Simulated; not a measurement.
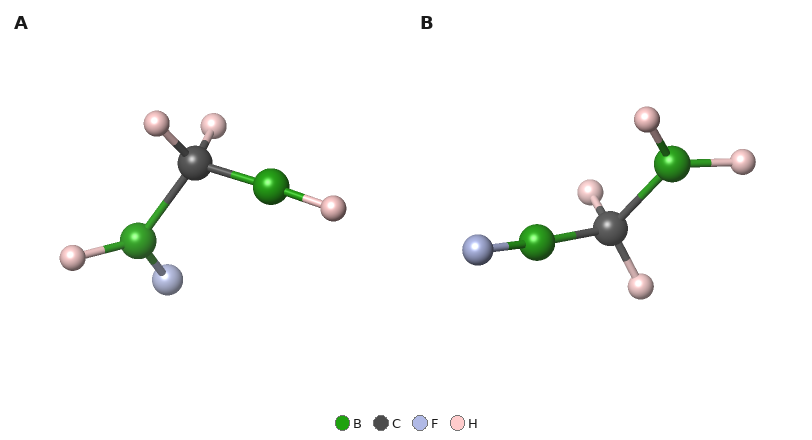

2 stationary structures of one formula. Charge +1, singlet. Geometries: PBE-D4/def2-SVP. Electronic energies: PBE-D4/def2-SVP, without zero-point energy. No frequency run is at hand to confirm each as a minimum. Each is one conformer, not always the lowest.

### Which structure is the most stable?

B is lowest (C1); A lies 0.110 eV above it (C1).

Of two timed runs behind this (inputs of 8 atoms), the shorter took 20 s of wall time and the longer 29 s, on 2 threads of Arm Neoverse V1. The hosts were shared, so the times are rough. The program was a development build.
